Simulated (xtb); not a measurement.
**Run report: C3H8Al (charge −1), energy and gradient calculation**

The run: energy and gradient calculation of C3H8Al, charge −1, SMILES C=[CH][AlH2-][CH3]. Method and program: GFN2-xTB (xtb 6.7.1).

The geometry comes from this level: GFN2-xTB.

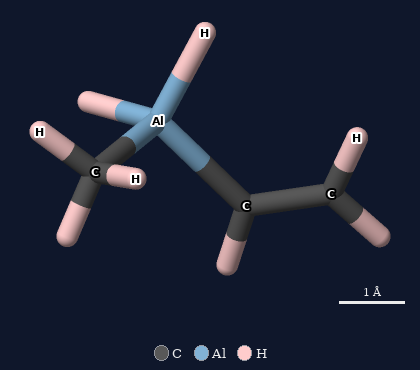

Fig. 1: The structure as given in the input (stick view, seen at a tilt). Sticks mark near contacts. Bond lengths as drawn: Al–C 2.04 to 2.05 Å, Al–H 1.61 to 1.62 Å, C–C 1.33 Å and C–H 1.08 to 1.10 Å.

**Results in brief**

- outcome: converged
- electrons treated: 24
- total energy: −11.723359 hartree
- dispersion energy: −0.008096 hartree
- basis functions: 30
- largest force: 0.022 eV/Å
- HOMO: −4.74 eV
- LUMO: −1.04 eV
- hardware: 1 thread of Intel Xeon (Granite Rapids), 16 GiB of memory available, shared host
- peak memory: 0.068 GiB

**The input (start.xyz)**
```
12

C     -1.35310000     1.91235000     0.04327000
C     -1.25584000     0.59477000    -0.10704000
Al     0.20776000    -0.54317000     0.75336000
C      1.46822000    -1.29859000    -0.67027000
H     -2.15772000     2.53546000    -0.35874000
H     -0.60069000     2.46042000     0.59767000
H     -2.08012000     0.14722000    -0.68573000
H     -0.51023000    -1.76898000     1.53249000
H      1.05082000     0.35442000     1.79745000
H      2.09768000    -0.53828000    -1.15543000
H      0.96002000    -1.82250000    -1.49291000
H      2.17319000    -2.03310000    -0.25413000
```

**File xcontrol**
```
$chrg -1
$spin 0
$end
```

Command:
```bash
xtb start.xyz --grad --gfn 2 --input xcontrol --json > run.log
```

**Output**
```
* xtb version 6.7.1
   ID    Z sym.   atoms
    1    6 C      1, 2, 4
    2   13 Al     3
    3    1 H      5-12

           -------------------------------------------------
          |                Calculation Setup                |
           -------------------------------------------------

          program call               : xtb start.xyz --grad --gfn 2 --input xcontrol --json
          coordinate file            : start.xyz
          omp threads                :                     1

           -------------------------------------------------
          |                 G F N 2 - x T B                 |
           -------------------------------------------------

      * Hamiltonian:
        H0-scaling (s, p, d)           1.850000    2.230000    2.230000
        zeta-weighting                 0.500000
      * Dispersion:
        s8                             2.700000
        a1                             0.520000
        a2                             5.000000
        s9                             5.000000
      * Repulsion:
        kExp                           1.500000    1.000000
        rExp                           1.000000
      * Coulomb:
        alpha                          2.000000
        third order                    shell-resolved
        anisotropic                    true
        a3                             3.000000
        a5                             4.000000
        cn-shift                       1.200000
        cn-exp                         4.000000
        max-rad                        5.000000

          ...................................................
          :                      SETUP                      :
          :.................................................:
          :  # basis functions                  30          :
          :  # atomic orbitals                  29          :
          :  # shells                           17          :
          :  # electrons                        24          :
          :  max. iterations                   250          :
          :  Hamiltonian                  GFN2-xTB          :
          :  restarted?                      false          :
          :  GBSA solvation                  false          :
          :  PC potential                    false          :
          :  electronic temp.          300.0000000     K    :
          :  accuracy                    1.0000000          :
          :  -> integral cutoff          0.2500000E+02      :
          :  -> integral neglect         0.1000000E-07      :
          :  -> SCF convergence          0.1000000E-05 Eh   :
          :  -> wf. convergence          0.1000000E-03 e    :
          :  Broyden damping             0.4000000          :
          :  net charge                         -1          :
          :  unpaired electrons                  0          :
          ...................................................

 iter      E             dE          RMSdq      gap      omega  full diag
   1    -11.7396361 -0.117396E+02  0.691E+00    4.41       0.0  T
   2    -11.8431974 -0.103561E+00  0.588E+00    3.68       1.0  T
   3    -11.8823933 -0.391960E-01  0.342E+00    3.86       1.0  T
   4    -11.8722279  0.101654E-01  0.227E+00    3.60       1.0  T
   5    -11.8901206 -0.178927E-01  0.140E+00    3.67       1.0  T
   6    -11.8898094  0.311252E-03  0.465E-01    3.67       1.0  T
   7    -11.8905456 -0.736173E-03  0.132E-01    3.71       1.0  T
   8    -11.8905852 -0.396676E-04  0.410E-02    3.70       1.0  T
   9    -11.8905830  0.222127E-05  0.470E-02    3.70       1.0  T
  10    -11.8905897 -0.671047E-05  0.621E-03    3.70       4.7  T
  11    -11.8905897 -0.244900E-07  0.401E-03    3.70       7.2  T
  12    -11.8905898 -0.249066E-07  0.132E-03    3.70      21.9  T
  13    -11.8905898 -0.783237E-08  0.126E-04    3.70     229.0  T
  14    -11.8905898 -0.499139E-10  0.668E-05    3.70     431.9  T

   *** convergence criteria satisfied after 14 iterations ***

         #    Occupation            Energy/Eh            Energy/eV
      -------------------------------------------------------------
         1        2.0000           -0.4226088             -11.4998
       ...           ...                  ...                  ...
         6        2.0000           -0.2784795              -7.5778
         7        2.0000           -0.2781992              -7.5702
         8        2.0000           -0.2669504              -7.2641
         9        2.0000           -0.2255918              -6.1387
        10        2.0000           -0.1963107              -5.3419
        11        2.0000           -0.1837825              -5.0010
        12        2.0000           -0.1743047              -4.7431 (HOMO)
        13                         -0.0383817              -1.0444 (LUMO)
        14                          0.0647324               1.7615
        15                          0.0815141               2.2181
        16                          0.0883553               2.4043
        17                          0.1595904               4.3427
       ...                                ...                  ...
        29                          1.1019302              29.9850
      -------------------------------------------------------------
                  HL-Gap            0.1359229 Eh            3.6987 eV
             Fermi-level           -0.1063432 Eh           -2.8937 eV

 SCC (total)                   0 d,  0 h,  0 min,  0.004 sec
 SCC setup                      ...        0 min,  0.000 sec (  1.481%)
 Dispersion                     ...        0 min,  0.000 sec (  0.850%)
 classical contributions        ...        0 min,  0.000 sec (  0.337%)
 integral evaluation            ...        0 min,  0.001 sec ( 16.429%)
 iterations                     ...        0 min,  0.002 sec ( 52.362%)
 molecular gradient             ...        0 min,  0.001 sec ( 27.218%)
 printout                       ...        0 min,  0.000 sec (  1.111%)

         :::::::::::::::::::::::::::::::::::::::::::::::::::::
         ::                     SUMMARY                     ::
         :::::::::::::::::::::::::::::::::::::::::::::::::::::
         :: total energy             -11.723359390709 Eh    ::
         :: gradient norm              0.000550509990 Eh/a0 ::
         :: HOMO-LUMO gap              3.698651306746 eV    ::
         ::.................................................::
         :: SCC energy               -11.890578997620 Eh    ::
         :: -> isotropic ES            0.130758095018 Eh    ::
         :: -> anisotropic ES          0.021658150961 Eh    ::
         :: -> anisotropic XC          0.007302377660 Eh    ::
         :: -> dispersion             -0.008095557993 Eh    ::
         :: repulsion energy           0.167219606911 Eh    ::
         :: add. restraining           0.000000000000 Eh    ::
         :: total charge              -1.000000000000 e     ::
         :::::::::::::::::::::::::::::::::::::::::::::::::::::

           -------------------------------------------------
          |                Property Printout                |
           -------------------------------------------------

    * Orbital Energies and Occupations

         #    Occupation            Energy/Eh            Energy/eV
      -------------------------------------------------------------
         1        2.0000           -0.4226088             -11.4998
         2        2.0000           -0.3861403             -10.5074
         3        2.0000           -0.3641916              -9.9102
         4        2.0000           -0.3230101              -8.7896
         5        2.0000           -0.2876118              -7.8263
         6        2.0000           -0.2784795              -7.5778
         7        2.0000           -0.2781992              -7.5702
         8        2.0000           -0.2669504              -7.2641
         9        2.0000           -0.2255918              -6.1387
        10        2.0000           -0.1963107              -5.3419
        11        2.0000           -0.1837825              -5.0010
        12        2.0000           -0.1743047              -4.7431 (HOMO)
        13                         -0.0383817              -1.0444 (LUMO)
        14                          0.0647324               1.7615
        15                          0.0815141               2.2181
        16                          0.0883553               2.4043
        17                          0.1595904               4.3427
        18                          0.1927176               5.2441
        19                          0.2505867               6.8188
        20                          0.3132311               8.5235
        21                          0.3424511               9.3186
        22                          0.3721444              10.1266
        23                          0.3752265              10.2104
       ...                                ...                  ...
        29                          1.1019302              29.9850
      -------------------------------------------------------------
                  HL-Gap            0.1359229 Eh            3.6987 eV
             Fermi-level           -0.1063432 Eh           -2.8937 eV

     #   Z          covCN         q      C6AA      α(0)
     1   6 C        2.846    -0.084    30.086     8.989
     2   6 C        2.731    -0.149    31.797     9.232
     3  13 Al       3.390     0.224    96.656    20.034
     4   6 C        3.597    -0.192    24.989     7.235
     5   1 H        0.924    -0.048     4.036     3.142
     6   1 H        0.925    -0.014     3.314     2.847
     7   1 H        0.923    -0.036     3.760     3.032
     8   1 H        0.858    -0.301    22.910     7.498
     9   1 H        0.861    -0.293    21.590     7.278
    10   1 H        0.923    -0.034     3.719     3.016
    11   1 H        0.923    -0.034     3.724     3.018
    12   1 H        0.923    -0.039     3.833     3.062

 Mol. C6AA /au·bohr⁶  :       2172.368214
 Mol. C8AA /au·bohr⁸  :      64136.819764
 Mol. α(0) /au        :         78.383360

Wiberg/Mayer (AO) data.
largest (>0.10) Wiberg bond orders for each atom

 ---------------------------------------------------------------------------
     #   Z sym  total        # sym  WBO       # sym  WBO       # sym  WBO
 ---------------------------------------------------------------------------
     1   6 C    3.981 --     2 C    1.958     6 H    0.973     5 H    0.968
     2   6 C    3.805 --     1 C    1.958     7 H    0.950     3 Al   0.816
     3  13 Al   3.608 --     4 C    0.864     9 H    0.836     8 H    0.831
                             2 C    0.816
     4   6 C    3.807 --    12 H    0.955    11 H    0.952    10 H    0.952
                             3 Al   0.864
     5   1 H    0.998 --     1 C    0.968
     6   1 H    1.000 --     1 C    0.973
     7   1 H    0.999 --     2 C    0.950
     8   1 H    0.909 --     3 Al   0.831
     9   1 H    0.914 --     3 Al   0.836
    10   1 H    0.999 --     4 C    0.952
    11   1 H    0.999 --     4 C    0.952
    12   1 H    0.997 --     4 C    0.955
 ---------------------------------------------------------------------------

Topologies differ in total number of bonds
Writing topology from bond orders to xtbtopo.mol

molecular dipole:
                 x           y           z       tot (Debye)
 q only:       -0.178       0.581      -1.032
   full:       -0.203       0.693      -1.381       3.962
molecular quadrupole (traceless):
                xx          xy          yy          xz          yz          zz
 q only:        0.283       4.558      -1.494      -0.213       1.420       1.210
  q+dip:        1.474       2.397      -0.632      -0.044       2.563      -0.842
   full:        1.764       1.701      -1.405      -0.694       2.454      -0.360

           -------------------------------------------------
          | TOTAL ENERGY              -11.723359390709 Eh   |
          | GRADIENT NORM               0.000550509990 Eh/α |
          | HOMO-LUMO GAP               3.698651306746 eV   |
           -------------------------------------------------

------------------------------------------------------------------------
------------------------------------------------------------------------
 total:
 *  cpu-time:     0 d,  0 h,  0 min,  0.010 sec
 * ratio c/w:     1.000 speedup
 SCF:
 *  cpu-time:     0 d,  0 h,  0 min,  0.004 sec
 * ratio c/w:     1.000 speedup
```

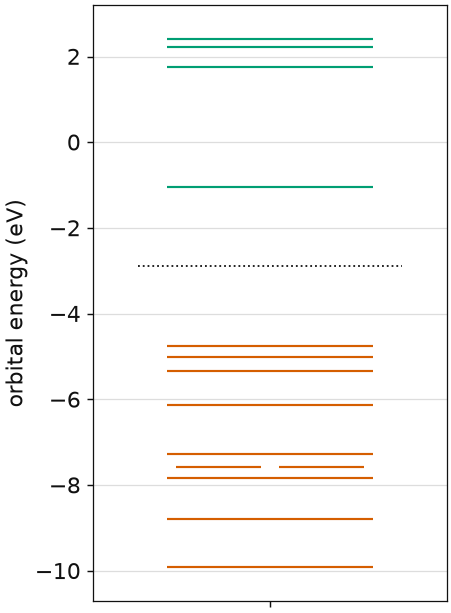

Fig. 2: Orbital energies near the frontier; the dotted line parts filled from empty levels, and levels within 0.02 eV of each other stand side by side. Highest filled −4.74 eV, lowest empty −1.04 eV, 3.70 eV apart.

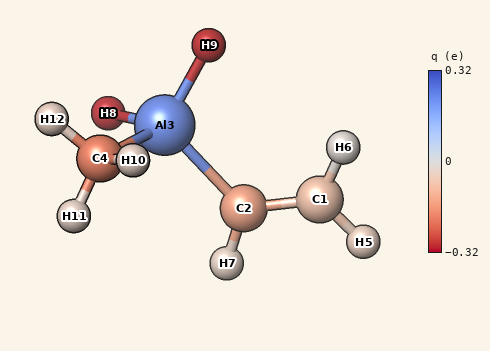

Fig. 3: Mulliken charges, as the colour of each atom (ball-and-stick view, seen at a tilt; atoms are numbered from 1 in the order of the input). By element: C −0.19 to −0.08, Al +0.22 and H −0.30 to −0.01 e.
